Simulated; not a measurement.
## Rb: band-structure calculation

System: Rb (P6₃/mmc, 2 atoms in the cell).
Method: DFT, PBEsol, PAW with the program's default frozen-core files, scalar-relativistic, no spin polarisation.

It belongs to a series of runs on one base structure; here: volume scaled by 1, PAW files.

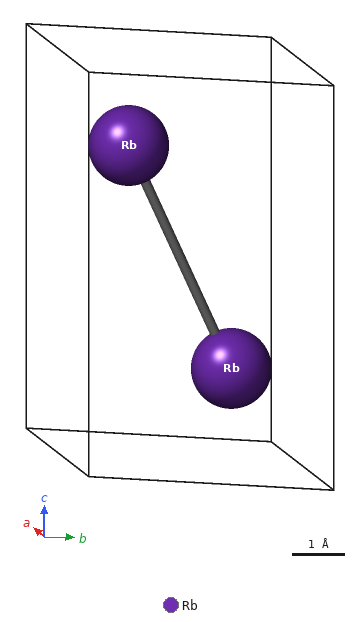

Figure 1. The structure (ball-and-stick view of the cell of the calculation, seen at an oblique angle). An atom can appear more than once, as a periodic image. Near neighbours in the periodic cell (some may lie outside the picture): Rb has 12 Rb at 4.96 to 4.99 Å.

**Input file**
```yaml
crystal:
  lattice:
    - [4.9889308329, 0.0, 0.0]
    - [-2.4944654164, 4.320540839, 0.0]
    - [0.0, 0.0, 8.0820679492]
  atoms:
    - { symbol: Rb, position: [0.3333333333, 0.6666666667, 0.25] }
    - { symbol: Rb, position: [0.6666666667, 0.3333333333, 0.75] }
kpoints:
  mp_grid: { grid: [10, 10, 6] }
  band_path:
    path:
      - [0.0, 0.0, 0.0]
      - [0.5, 0.0, 0.0]
      - [0.3333333333, 0.3333333333, 0.0]
      - [0.0, 0.0, 0.0]
      - [0.0, 0.0, 0.5]
      - [0.5, 0.0, 0.5]
      - [0.3333333333, 0.3333333333, 0.5]
      - [0.0, 0.0, 0.5]
      - [0.5, 0.0, 0.5]
    npoints: 8
scf:
  occupations: { method: fermi_dirac, width: 0.05 }
hamiltonian:
  xc: pbesol
  pseudopotentials: { kind: paw }
output:
  forces: true
  stress: true
  eigenvalues: true
  populations: true
  dos: { projected: true, de: 0.2, e_range: [-14, 8] }
  write_density: true
  write_potential: true
  elf: true
  volumetric_format: npy
```

Hardware: 1 thread of Arm Neoverse V1, 112 GiB of memory available, shared host.

Launched with:
```bash
dft run input.yaml --threads 1 --pin off --max-ram 2048MiB --backend cpu --events-out ev --progress --plain --runs-dir out
```

**Log**
```
Engine: dft, aarch64-unknown-linux-gnu
Pseudopotentials: kind: paw
Pseudopotential: Rb, paw, valence charge 9, recommended cutoff 420 eV (normal), Rb.paw
Functional definition: PBEsol
  exchange = pbesol_x
  correlation = pbesol_c
Crystal: 2 atoms, lattice volume = 174.208 Å³
Basis set: ecut = 420 eV, 3405 PW (Γ), exchange–correlation on 72×72×120 points (8 copies of the dense FFT grid, shifted against one another)
Bands: 13, of which v1, the nominal top of the filled ones, is band 9 counted from 1 (8 counted from 0)
Symmetry: 24 space group operations
Space group: P63/mmc (ITA 194), of the structure as read, at distance tolerance 5.6e-5 Å
k-points: 56 of 600
Non-local potential: Rb, projectors of the file, l = 0: 3, l = 1: 2, l = 2: 2
PAW form: soft (Blöchl's): semilocal exchange-correlation on the pseudo side does not see the compensation charge
PAW frozen core: Rb, regenerated for the run's functional, and the local potential with it (the file was generated under x = pbe(κ = 0.804, μ = 0.2195149727645171), c = pbe(β = 0.06672455060314922))
PAW one-centre angular grid: Rb, 110 points (default); XC on 64 Gauss nodes
Initial density: superposition of atomic densities (neutral atoms: chi_scale 0, normalization atom), corrected by the library's trained network
Initial wavefunctions: pseudopotential atomic-orbital guess
Functional: x = pbesol(κ = 0.804, μ = 0.12345679012345678), c = pbesol(β = 0.046)
SCF iter   1: F=—  HF=-6433.994385 eV  |F-HF|=—  |Δ(HF+E_count)|=         —  Δρ=6.06e-4  dr2=3.21e-4  ethr=1.77e-3  ⟨swp⟩=7.8  Hψ=4965  notcnv=0
preconditioner: auto → Kerker (q_TF=auto, 1.869 Å⁻¹)  [metal: Δε(μ)=0.040 eV  Ē_g=2.293 eV  σ=0.050 eV  W_gap=0.20  n_scr=22 (ndim 8)  ℏωp=4.0 eV  f_vac=0.000  D(μ)=1.73/eV (n_scr^D=2)]
SCF iter   2: F=—  HF=-6433.995047 eV  |F-HF|=—  |Δ(HF+E_count)|=   6.62e-4  Δρ=2.70e-4  dr2=9.92e-5  ethr=1.78e-6  ⟨swp⟩=3.4  Hψ=2028  notcnv=0
SCF iter   3: F=—  HF=-6433.995040 eV  |F-HF|=—  |Δ(HF+E_count)|=   6.30e-6  Δρ=7.77e-5  dr2=2.43e-5  ethr=5.51e-7  ⟨swp⟩=2.1  Hψ=1236  notcnv=0
SCF iter   4: F=—  HF=-6433.995042 eV  |F-HF|=—  |Δ(HF+E_count)|=   1.67e-6  Δρ=4.20e-5  dr2=9.65e-6  ethr=1.35e-7  ⟨swp⟩=1.0  Hψ=728  notcnv=0
SCF iter   5: F=—  HF=-6433.995043 eV  |F-HF|=—  |Δ(HF+E_count)|=   4.40e-7  Δρ=1.27e-5  dr2=2.42e-7  ethr=5.36e-8  ⟨swp⟩=2.0  Hψ=1083  notcnv=0
SCF iter   6: F=-6433.995043 eV  HF=-6433.995043 eV  |F-HF|=6.50e-9  |Δ(HF+E_count)|=   1.54e-7  Δρ=2.17e-6  dr2=6.85e-9  ethr=5.56e-10  ⟨swp⟩=10.2  Hψ=5864  notcnv=0
SCF 1 converged in 6 iterations: F = -6433.995043 eV  dr2 = 6.85e-9
  greatest PAW one-centre occupation: 0.975 electrons in one spin orbital (limit 2), on the Rb atom at site 1 (counted from 0), in its partial waves of l = 0
NSCF: frozen V_eff on 65 k-points
SCF converged after 6 iterations
Free energy (F): -6433.995043 eV
Harris-Foulkes:  -6433.995043 eV  (|F-HF|=6.50e-9)
Internal energy: -6433.980877 eV  (E = F + TS)
E sigma→0 (E₀):  -6433.987960 eV
Entropy (-TS):   -0.014166 eV (-7.083 meV/atom)
Fermi energy:    2.042159 eV
--- Per-component energies (eV) ---
  E_band       = -234.672327
  E_kinetic    = 381.733987
  E_local      = -1402.650505  (includes V_loc(G=0)·N_el)
  E_nonlocal   = 350.335498
  E_hartree    = 390.376279
  E_xc         = -255.531519
  E_vxc        = -268.574900  (∫ρ·V_xc dr)
  E_paw        = -5138.560494  (= ΣΔE_a)
  E_vpaw       = -76.269669  (= ΣTr[D̂ρ^β])
  E_aug_tail   = -0.000002  (compensation charges beyond the density's cutoff)
  E_ewald      = -759.931462
  E_core_change = 0.247341  (= ΣΔE_core)
  E_smearing   = -0.014166  (= −TS)
  E_closure    = 0.000000  (closes the sum)
  Σ components = -6433.995043   (vs F -6433.995043, Δ=0.00e0)
--- Forces (eV/Å), atoms counted from 1 ---
  atom   1  Rb    -0.00000000     0.00000000     0.00000000
  atom   2  Rb    -0.00000000    -0.00000000     0.00000000
  max |Σ_I F_I| component: 9.25e-18 eV/Å
--- Stress (GPa, compression-positive) ---
       -0.010744      -0.000000       0.000000
       -0.000000      -0.010744       0.000000
        0.000000       0.000000      -0.022615
  P = ⅓ Tr σ = -0.0147 GPa (-0.147 kbar)
--- Band table (eV; the first three rows and the last of 56) ---
  k-point 0: bands = ["-26.7657", "-26.7608", "-10.9195", "-10.8234", "-10.8234", "-10.8076", "-10.8076", "-10.8061", "0.0236", "2.1993", "2.7675", "5.5553", "5.5553"]
  k-point 1: bands = ["-26.7654", "-26.7611", "-10.9121", "-10.8224", "-10.8224", "-10.8139", "-10.8086", "-10.8086", "0.1054", "1.7856", "3.1924", "5.4908", "5.5351"]
  k-point 2: bands = ["-26.7645", "-26.7620", "-10.8918", "-10.8351", "-10.8195", "-10.8195", "-10.8115", "-10.8115", "0.3454", "1.2229", "3.8051", "5.0194", "5.5269"]
  k-point 55: bands = ["-26.7599", "-26.7599", "-10.8979", "-10.8979", "-10.8690", "-10.8690", "-10.8272", "-10.8272", "2.8494", "2.8494", "3.3704", "3.3704", "3.6027"]
--- Löwdin populations: 2 sites ---
  site symbol       q [e]
     0     Rb      8.9739
     1     Rb      8.9739
  spilling = 0.002903 (of n_electrons = 18.000000)
```

**File dos.tsv**
```
# E-E_F[eV]	g_bin_mean(E)[states/eV]	N(E)
# format = dft-dos/2
# fermi_ev = 2.042159
# fermi_mp_grid = 10 10 6
# fermi_mp_shift = 0 0 0
# tetrahedron_fermi_ev = 2.059000
# g_bin_mean(E): the states in a bin one row spacing wide, centred on E, divided by that spacing. States that the method places at a single energy (under output.dos.method: tetrahedron, those of a tetrahedron whose four corners have one energy) are counted whole in the row whose bin holds that energy (on the edge of two bins, in the lower row). The sum of g_bin_mean over a run of rows, times the row spacing, is the number of states from half a spacing under the first of them to half a spacing over the last (a plain sum, not the trapezoid rule).
-14.000000	0.000000e0	4.000000e0
-13.800000	0.000000e0	4.000000e0
-13.600000	0.000000e0	4.000000e0
-13.400000	0.000000e0	4.000000e0
-13.200000	0.000000e0	4.000000e0
-13.000000	2.337628e1	4.000000e0
-12.800000	3.662372e1	1.600000e1
-12.600000	0.000000e0	1.600000e1
-12.400000	0.000000e0	1.600000e1
-12.200000	0.000000e0	1.600000e1
-12.000000	0.000000e0	1.600000e1
-11.800000	0.000000e0	1.600000e1
-11.600000	0.000000e0	1.600000e1
-11.400000	0.000000e0	1.600000e1
-11.200000	0.000000e0	1.600000e1
-11.000000	0.000000e0	1.600000e1
-10.800000	0.000000e0	1.600000e1
-10.600000	0.000000e0	1.600000e1
-10.400000	0.000000e0	1.600000e1
-10.200000	0.000000e0	1.600000e1
-10.000000	0.000000e0	1.600000e1
-9.800000	0.000000e0	1.600000e1
-9.600000	0.000000e0	1.600000e1
-9.400000	0.000000e0	1.600000e1
-9.200000	0.000000e0	1.600000e1
-9.000000	0.000000e0	1.600000e1
-8.800000	0.000000e0	1.600000e1
-8.600000	0.000000e0	1.600000e1
-8.400000	0.000000e0	1.600000e1
-8.200000	0.000000e0	1.600000e1
-8.000000	0.000000e0	1.600000e1
-7.800000	0.000000e0	1.600000e1
-7.600000	0.000000e0	1.600000e1
-7.400000	0.000000e0	1.600000e1
-7.200000	0.000000e0	1.600000e1
-7.000000	0.000000e0	1.600000e1
-6.800000	0.000000e0	1.600000e1
-6.600000	0.000000e0	1.600000e1
-6.400000	0.000000e0	1.600000e1
-6.200000	0.000000e0	1.600000e1
-6.000000	0.000000e0	1.600000e1
-5.800000	0.000000e0	1.600000e1
-5.600000	0.000000e0	1.600000e1
-5.400000	0.000000e0	1.600000e1
-5.200000	0.000000e0	1.600000e1
-5.000000	0.000000e0	1.600000e1
-4.800000	0.000000e0	1.600000e1
-4.600000	0.000000e0	1.600000e1
-4.400000	0.000000e0	1.600000e1
-4.200000	0.000000e0	1.600000e1
-4.000000	0.000000e0	1.600000e1
-3.800000	0.000000e0	1.600000e1
-3.600000	0.000000e0	1.600000e1
-3.400000	0.000000e0	1.600000e1
-3.200000	0.000000e0	1.600000e1
-3.000000	0.000000e0	1.600000e1
-2.800000	0.000000e0	1.600000e1
-2.600000	0.000000e0	1.600000e1
-2.400000	0.000000e0	1.600000e1
-2.200000	0.000000e0	1.600000e1
-2.000000	6.187073e-2	1.600005e1
-1.800000	3.522828e-1	1.604239e1
-1.600000	5.420694e-1	1.613416e1
-1.400000	6.914057e-1	1.625623e1
-1.200000	8.328347e-1	1.640980e1
-1.000000	9.631712e-1	1.658876e1
-0.800000	1.110101e0	1.679644e1
-0.600000	1.245613e0	1.703165e1
-0.400000	1.406410e0	1.729612e1
-0.200000	1.624467e0	1.759571e1
0.000000	1.987113e0	1.796624e1
0.200000	1.904404e0	1.835588e1
0.400000	2.163052e0	1.876237e1
0.600000	2.410824e0	1.921345e1
0.800000	1.778933e0	1.964361e1
1.000000	2.231821e0	1.998587e1
1.200000	4.519259e0	2.067048e1
1.400000	4.470657e0	2.155131e1
1.600000	3.595949e0	2.249723e1
1.800000	2.231471e0	2.301260e1
2.000000	2.125162e0	2.343127e1
2.200000	3.321744e0	2.395949e1
2.400000	3.126081e0	2.465289e1
2.600000	2.140178e0	2.518448e1
2.800000	1.244702e0	2.550165e1
3.000000	8.991253e-1	2.571364e1
3.200000	5.619655e-1	2.585899e1
3.400000	3.162565e-1	2.594597e1
3.600000	1.410783e-1	2.600000e1
3.800000	0.000000e0	2.600000e1
4.000000	0.000000e0	2.600000e1
4.200000	0.000000e0	2.600000e1
4.400000	0.000000e0	2.600000e1
4.600000	0.000000e0	2.600000e1
4.800000	0.000000e0	2.600000e1
5.000000	0.000000e0	2.600000e1
5.200000	0.000000e0	2.600000e1
5.400000	0.000000e0	2.600000e1
5.600000	0.000000e0	2.600000e1
5.800000	0.000000e0	2.600000e1
6.000000	0.000000e0	2.600000e1
6.200000	0.000000e0	2.600000e1
6.400000	0.000000e0	2.600000e1
6.600000	0.000000e0	2.600000e1
6.800000	0.000000e0	2.600000e1
7.000000	0.000000e0	2.600000e1
7.200000	0.000000e0	2.600000e1
7.400000	0.000000e0	2.600000e1
7.600000	0.000000e0	2.600000e1
7.800000	0.000000e0	2.600000e1
8.000000	0.000000e0	2.600000e1
```

**File rho_z.tsv**
```
# z_ang	rho[e/angstrom^3]
# format = dft-planar-average/11
# lattice	4.988930833	-0.000000000	0.000000000
# lattice	-2.494465416	4.320540839	0.000000000
# lattice	0.000000000	0.000000000	8.082067949
# sites	2
# site	37	0.000000000	2.880360559	2.020516987
# site	37	2.494465416	1.440180280	6.061550962
0.000000	1.432571e-2
0.134701	1.450609e-2
0.269402	1.512174e-2
0.404103	1.641307e-2
0.538805	1.886144e-2
0.673506	2.332154e-2
0.808207	3.125311e-2
0.942908	4.495551e-2
1.077609	6.730359e-2
1.212310	1.003914e-1
1.347011	1.430350e-1
1.481712	1.888439e-1
1.616414	2.279807e-1
1.751115	2.530809e-1
1.885816	2.642173e-1
2.020517	2.668467e-1
2.155218	2.642173e-1
2.289919	2.530809e-1
2.424620	2.279807e-1
2.559322	1.888439e-1
2.694023	1.430350e-1
2.828724	1.003914e-1
2.963425	6.730359e-2
3.098126	4.495551e-2
3.232827	3.125311e-2
3.367528	2.332154e-2
3.502229	1.886144e-2
3.636931	1.641307e-2
3.771632	1.512174e-2
3.906333	1.450609e-2
4.041034	1.432571e-2
4.175735	1.450609e-2
4.310436	1.512174e-2
4.445137	1.641307e-2
4.579839	1.886144e-2
4.714540	2.332154e-2
4.849241	3.125311e-2
4.983942	4.495551e-2
5.118643	6.730359e-2
5.253344	1.003914e-1
5.388045	1.430350e-1
5.522746	1.888439e-1
5.657448	2.279807e-1
5.792149	2.530809e-1
5.926850	2.642173e-1
6.061551	2.668467e-1
6.196252	2.642173e-1
6.330953	2.530809e-1
6.465654	2.279807e-1
6.600355	1.888439e-1
6.735057	1.430350e-1
6.869758	1.003914e-1
7.004459	6.730359e-2
7.139160	4.495551e-2
7.273861	3.125311e-2
7.408562	2.332154e-2
7.543263	1.886144e-2
7.677965	1.641307e-2
7.812666	1.512174e-2
7.947367	1.450609e-2
```

**File v_z.tsv**
```
# z_ang	v_es[eV]	v_tot[eV]
# format = dft-planar-average/11
# xc	pbesol
# density_cutoff_ev	1680
# datasets	Rb=:simpson_from_first_knot:soft:shift=-820008
# lattice	4.988930833	-0.000000000	0.000000000
# lattice	-2.494465416	4.320540839	0.000000000
# lattice	0.000000000	0.000000000	8.082067949
# sites	2
# site	37	0.000000000	2.880360559	2.020516987
# site	37	2.494465416	1.440180280	6.061550962
0.000000	3.961645e0	-4.382706e-1
0.134701	3.938124e0	-4.407396e-1
0.269402	3.866763e0	-4.888827e-1
0.404103	3.745692e0	-6.406046e-1
0.538805	3.570239e0	-9.119428e-1
0.673506	3.332669e0	-1.310749e0
0.808207	3.014488e0	-1.862287e0
0.942908	2.588974e0	-2.594022e0
1.077609	2.024635e0	-3.527354e0
1.212310	1.213399e0	-4.744665e0
1.347011	-4.298453e-3	-6.376933e0
1.481712	-1.672593e0	-8.442129e0
1.616414	-3.601911e0	-1.071867e1
1.751115	-5.414569e0	-1.279674e1
1.885816	-6.700828e0	-1.424596e1
2.020517	-7.164644e0	-1.476409e1
2.155218	-6.700828e0	-1.424596e1
2.289919	-5.414569e0	-1.279674e1
2.424620	-3.601911e0	-1.071867e1
2.559322	-1.672593e0	-8.442129e0
2.694023	-4.298453e-3	-6.376933e0
2.828724	1.213399e0	-4.744665e0
2.963425	2.024635e0	-3.527354e0
3.098126	2.588974e0	-2.594022e0
3.232827	3.014488e0	-1.862287e0
3.367528	3.332669e0	-1.310749e0
3.502229	3.570239e0	-9.119428e-1
3.636931	3.745692e0	-6.406046e-1
3.771632	3.866763e0	-4.888827e-1
3.906333	3.938124e0	-4.407396e-1
4.041034	3.961645e0	-4.382706e-1
4.175735	3.938124e0	-4.407396e-1
4.310436	3.866763e0	-4.888827e-1
4.445137	3.745692e0	-6.406046e-1
4.579839	3.570239e0	-9.119428e-1
4.714540	3.332669e0	-1.310749e0
4.849241	3.014488e0	-1.862287e0
4.983942	2.588974e0	-2.594022e0
5.118643	2.024635e0	-3.527354e0
5.253344	1.213399e0	-4.744665e0
5.388045	-4.298453e-3	-6.376933e0
5.522746	-1.672593e0	-8.442129e0
5.657448	-3.601911e0	-1.071867e1
5.792149	-5.414569e0	-1.279674e1
5.926850	-6.700828e0	-1.424596e1
6.061551	-7.164644e0	-1.476409e1
6.196252	-6.700828e0	-1.424596e1
6.330953	-5.414569e0	-1.279674e1
6.465654	-3.601911e0	-1.071867e1
6.600355	-1.672593e0	-8.442129e0
6.735057	-4.298453e-3	-6.376933e0
6.869758	1.213399e0	-4.744665e0
7.004459	2.024635e0	-3.527354e0
7.139160	2.588974e0	-2.594022e0
7.273861	3.014488e0	-1.862287e0
7.408562	3.332669e0	-1.310749e0
7.543263	3.570239e0	-9.119428e-1
7.677965	3.745692e0	-6.406046e-1
7.812666	3.866763e0	-4.888827e-1
7.947367	3.938124e0	-4.407396e-1
```

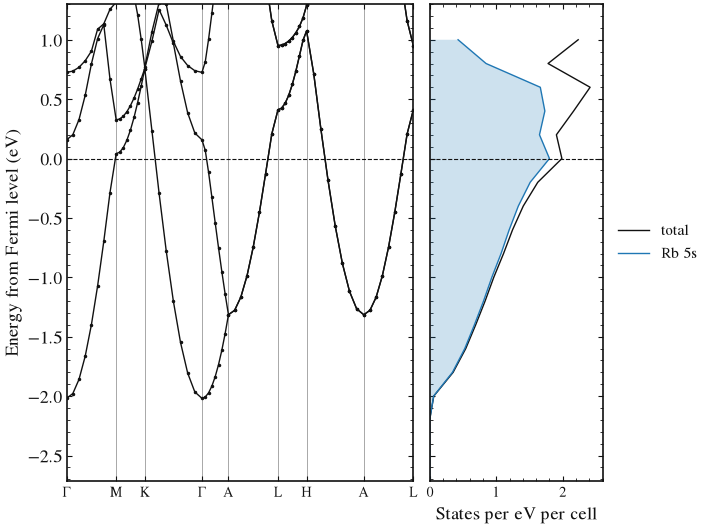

Figure 2. Band structure along Γ–M–K–Γ–A–L–H–A–L and density of states (projected on Löwdin-orthogonalised atomic shells), with energies from the Fermi level. Bands cross the Fermi level: a metal at this level of theory.

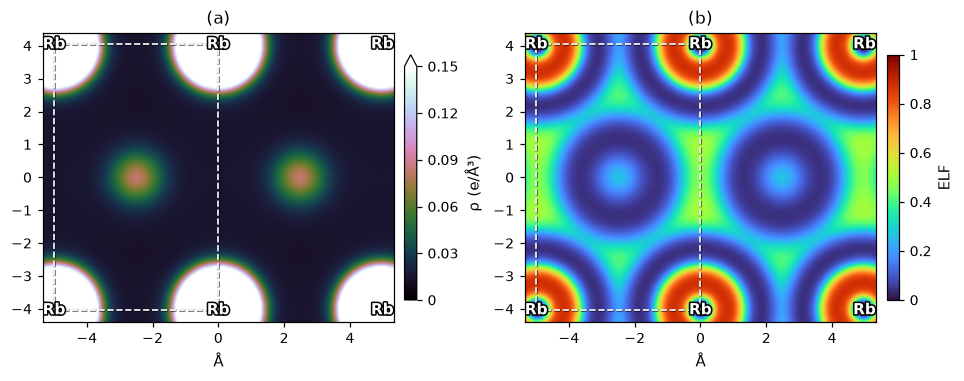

Figure 3. (a) valence charge density (pseudo); (b) electron localisation function on the (100) plane of the conventional cell. Rb–Rb (4.99 Å): ρ is about 0.01 e/Å³ halfway; the ELF is about 0.20 at the midpoint; no localised pair between them. Away from the nuclei the density in this plane falls to 0.01 e/Å³ at its lowest. The strong features right at Rb lie inside the PAW spheres (semicore, d or f shells) and say nothing about bonding. In a PAW calculation such maps are meaningful between the atoms, not at the nuclei.

**Results in brief**

| quantity | value |
| --- | --- |
| outcome | converged |
| space group (tolerance 0.01 Å) | P6₃/mmc (194) |
| electrons treated | 18 |
| free energy | −6433.9950 eV |
| Fermi energy | 2.042 eV |
| pressure | −0.01 GPa |
| electronic character | metal |
| largest force (length of the vector) | under 0.001 eV/Å |
| wall time | 12 s |
| peak memory | 0.41 GiB |
